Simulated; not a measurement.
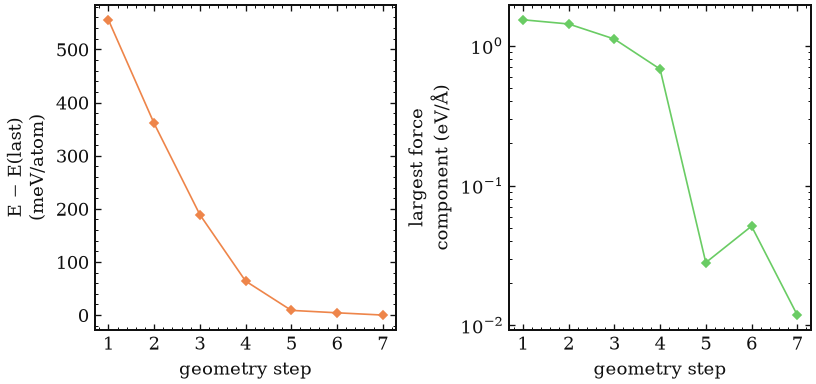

History of a geometry optimisation. The volume is held, while cell shape and atoms may move. A closing SCF on a freshly chosen basis isn't drawn.

```
crystal:
  lattice:
    - [4.5361055945, 0.0, 0.0]
    - [-2.2680527972, 3.9283826791, 0.0]
    - [0.0, 0.0, 7.3176797798]
  atoms:
    - { symbol: Cm, position: [0.0, 0.0, 0.0], spin: 7.45 }
    - { symbol: As, position: [0.3333333333, 0.6666666667, 0.252] }
    - { symbol: As, position: [0.6666666667, 0.3333333333, 0.748] }
basis:
  ecutwfc: 420
  ecutrho_ratio: 4
kpoints:
  mp_grid: { grid: [6, 6, 4] }
hamiltonian:
  xc: pbesol
scf:
  occupations: { method: gaussian, width: 0.05 }
  lower_state_search: "off"
output:
  forces: true
  stress: true
  eigenvalues: true
  populations: true
magnetization:
  spin_polarized: true
relax:
  f_tol: 0.04
  max_steps: 40
  cell: { stress_tol: 0.4, fix: [volume] }
checkpoint:
  read: start.run
  write: ck
  compress: false
  write_wavefunctions: false
  write_every: 100000
```

Run as:
```bash
dft run input.yaml --threads 4 --pin off --max-ram 4096MiB --backend cpu --events-out ev --progress --plain --runs-dir out
```

Question: How did the optimisation end?

Answer: The optimisation met its thresholds at geometry 7, counting the start as the first. The energy fell by about 560 meV/atom from the first step to the last. The largest force component goes from about 1.5 eV/Å at the start to 0.012 eV/Å at the end. The cell changes shape at fixed volume (not drawn): a, b and c change by −4 %, −4 % and +9 %.

The electronic state followed here needn't be the lowest one.

Cost: a run of the PBEsol fixed-volume relaxation behind this (3 atoms in its input) needed 62 s of wall time on 4 threads of Arm Neoverse N1. The host was shared, and the program was a development build.
